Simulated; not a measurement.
# Bond angles in amorphous 71Al₂O₃–29TiO₂ (mol %)

Amorphous 71Al₂O₃–29TiO₂ (mol %) at 3.48 g/cm³. 137 atoms were held at 4000 K as a melt, then quenched to 300 K at 100 K/ps, with the pair potential of Pedone and co-workers (2006). After that cell and atoms were relaxed with LDA, which took the density from 3.38 to 3.48 g/cm³.

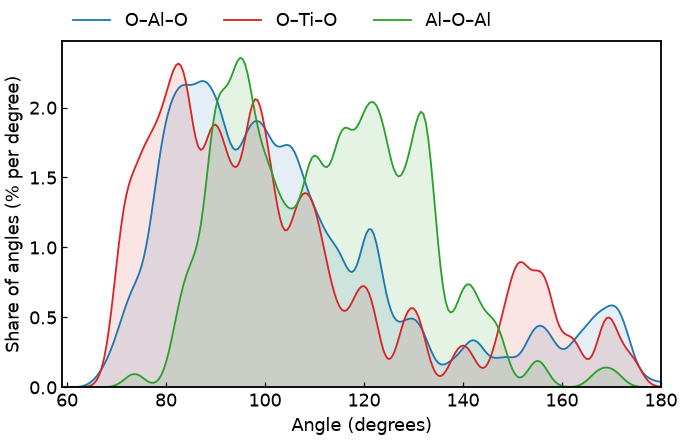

The O–Al–O angles average 105.9° with a standard deviation of 25.8°; 19 of the 44 Al atoms have five neighbours, 14 four and 11 six, counted to 2.6 Å. The O–Ti–O angles average 104.6° with a standard deviation of 27.6°; 5 of the 9 Ti atoms have six neighbours, 3 five and 1 four, counted to 2.4 Å. The Al–O–Al angles average 112.7° with a standard deviation of 18.2°. The curves are smoothed by 2°.

Values given without a source come from calculations.

Run time: 12 min on 4 threads of Arm Neoverse V2, shared host (cell relaxation, LDA, Ti9Al44O84, 137 atoms, k-mesh 1×1×1, cutoff 420 eV).
